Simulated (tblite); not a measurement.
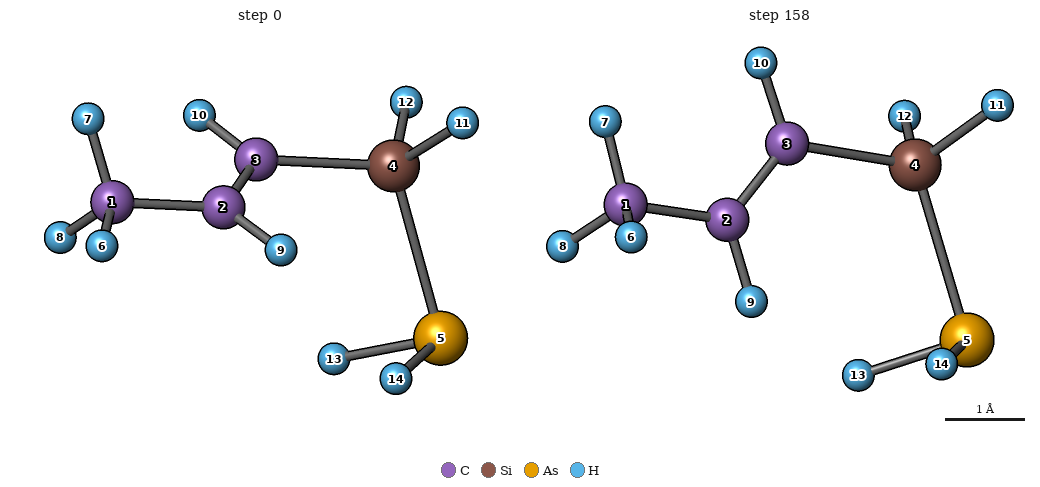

The structure of C₃H₉AsSi before (left) and after (right) a relaxation, at one scale.

The picture is a ball-and-stick view, seen at a tilt.

Theory: GFN2-xTB geometry optimisation, gas phase (tblite 0.8.0). 

### What changed between the two?

Over 158 geometry steps the energy falls by 0.255 eV. The atom that moves furthest after the best rigid fit is H9 (1.41 Å). By element the largest moves are H 1.41 Å, C 0.44 Å, As 0.17 Å, Si 0.08 Å. Near-neighbour distances that change, for instance: As5–H13 1.566 → 1.502 Å, As5–H14 1.565 → 1.502 Å, C3–Si4 1.832 → 1.884 Å, C1–H6 1.113 → 1.090 Å. Bond angles that change, for instance: C3–Si4–As5 110.3° → 115.2°, C1–C2–H9 119.3° → 114.7°, C1–C2–C3 121.8° → 125.6°. Among other motions, groups turn about C3–Si4 by about 65°, C1–C2 by about 60°.

Timing: the GFN2-xTB geometry optimisation behind this (14 atoms in its input) needed 1.4 s of wall time on one thread of Arm Neoverse N1, with a peak memory of 0.18 GiB. The host was shared with other jobs, which can slow a run.
